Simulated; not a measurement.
```tsv
atom	x (Å)	y (Å)	z (Å)
In	-0.9626	0.1984	0.4748
N	1.4244	-0.0459	0.4939
C	-1.4883	-0.2352	-1.4280
H	1.7884	0.0890	-0.4429
Cl	-0.7392	1.7177	2.2556
H	1.7822	0.6903	1.0937
H	1.7688	-0.9330	0.8420
H	-2.5711	-0.3130	-1.5536
H	-1.0027	-1.1681	-1.7358
```

The product side of a reaction path; geometry: PBE0-D4/def2-TZVP; core potentials replace the inner electrons of In.

Computed with an electronic-structure code, RKS PBE0-D4/def2-TZVPP.

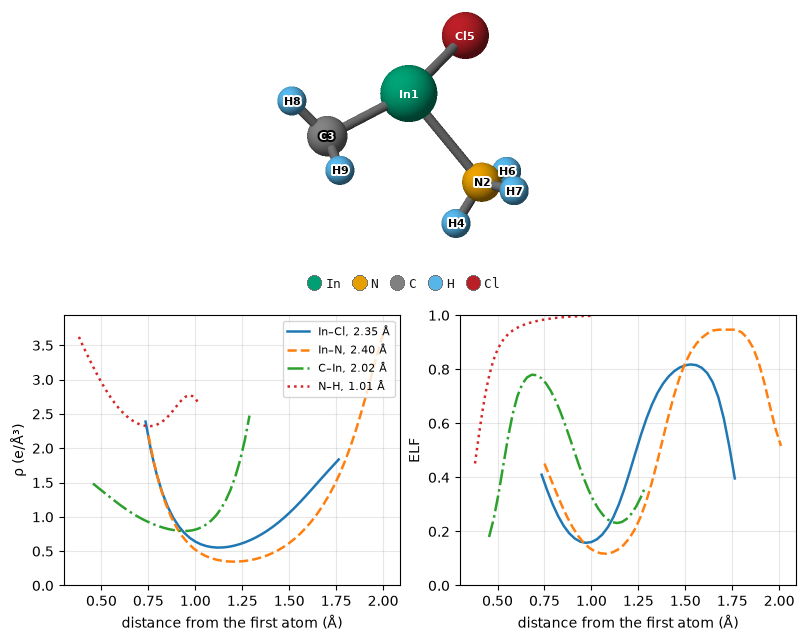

CH$_{5}$ClInN. Electron density and ELF along straight lines between neighbouring atoms. The curves leave out the atomic cores. The structure is drawn too.

What can be read from the curves?

Answer. In–Cl (2.35 Å): ρ is about 0.56 e/Å³ halfway; the ELF peaks at about 0.80 in the valence shell of Cl, 0.8 Å from its nucleus, and drops to about 0.15 between the two atoms.
In–N (2.40 Å): ρ is about 0.35 e/Å³ halfway; the ELF peaks at about 0.95 in the valence shell of N, 0.7 Å from its nucleus, and drops to about 0.10 between the two atoms.
C–In (2.02 Å): ρ at the midpoint is about 0.82 e/Å³; the ELF peaks at about 0.80 in the valence shell of C, 0.7 Å from its nucleus, and is about 0.30 at the midpoint.
N–H (1.01 Å): ρ at the midpoint is about 2.9 e/Å³; the ELF climbs to about 1 towards the hydrogen, as it does in any bond to H: a covalent bond by its length.

Cost: the PBE0-D4/def2-TZVPP run behind this (9 atoms in its input) took 2.6 s of wall time on 4 threads of Arm Neoverse V2. Command: `dft run in.yaml --threads 4 --pin off --events-out ev --progress --plain --max-ram 9574MiB`. The host was shared, and the program was a development build.
